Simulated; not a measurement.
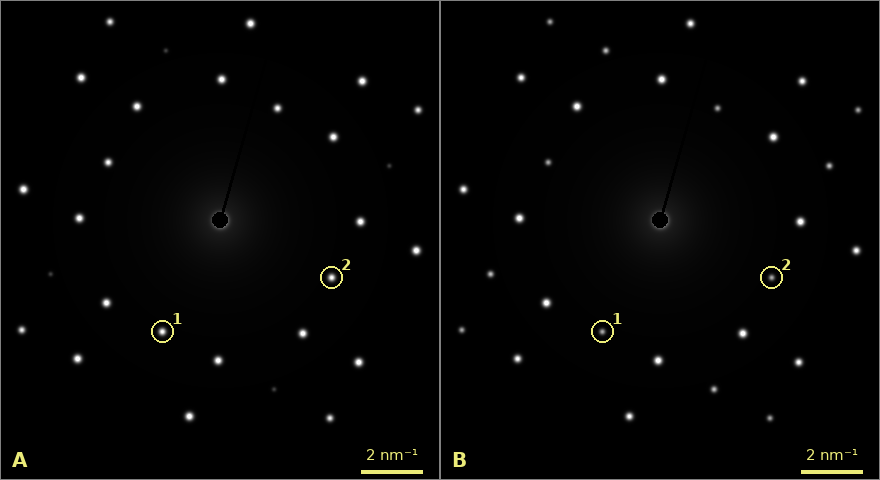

Kinematic electron diffraction patterns (300 kV, B = 0.5 Å², same scale) along [101] of the run's own cell, for the start and the end of one relaxation of Hf3F4 with DFT, PAW plane waves, r2scan. k mesh 5×5×5. The start is a generated model structure, and the relaxation ends in the nearest stationary point of its symmetry, not necessarily the ground state. Spot 1 is -2 0 2 and spot 2 is 0 -2 0 in both.

Start structure:

```
CELL_PARAMETERS angstrom
-3.42030 3.42030 3.42030
3.42030 -3.42030 3.42030
3.42030 3.42030 -3.42030
ATOMIC_POSITIONS crystal
Hf 0.25000 0.62500 0.37500
Hf 0.37500 0.25000 0.62500
Hf 0.75000 0.87500 0.12500
Hf 0.12500 0.75000 0.87500
Hf 0.62500 0.37500 0.25000
Hf 0.87500 0.12500 0.75000
F 0.12600 0.12600 0.12600
F 0.87400 0.50000 0.00000
F 0.50000 0.00000 0.37400
F 0.00000 0.87400 0.50000
F 0.37400 0.50000 0.00000
F 0.62600 0.62600 0.62600
F 0.00000 0.37400 0.50000
F 0.50000 0.00000 0.87400
```

**Which pattern belongs to the start structure, and which to the relaxed one?**

B is the start: its cell gives d(1) = 2.419 Å, d(2) = 2.419 Å and an angle of 90.0°. The spot positions hardly differ, so the intensities decide: those computed from the start structure match B, and A is the relaxed structure.

**Name reflections whose intensity changes strongly on relaxation.**

2 -2 -2 goes from 19 to 0.48 % of the strongest spot; 0 2 0 goes from 12 to 58 % of the strongest spot.

**Summarise the relaxation behind the change.**

The cell was held fixed; with the mean shift removed, the atoms moved by up to 0.78 Å relative to the cell; the space group stayed I-43d (No. 220); the free energy fell by 330 meV an atom.

Cost: the run behind this (14 atoms in its input) took 5.9 min on 2 threads of Intel Xeon Platinum 8375C (Ice Lake). Command: `dft run input.yaml --threads 2 --pin off --max-ram 3584MiB --backend cpu --events-out ev --progress --plain --runs-dir out`. The host was shared, so the time is rough. The program was a development build.
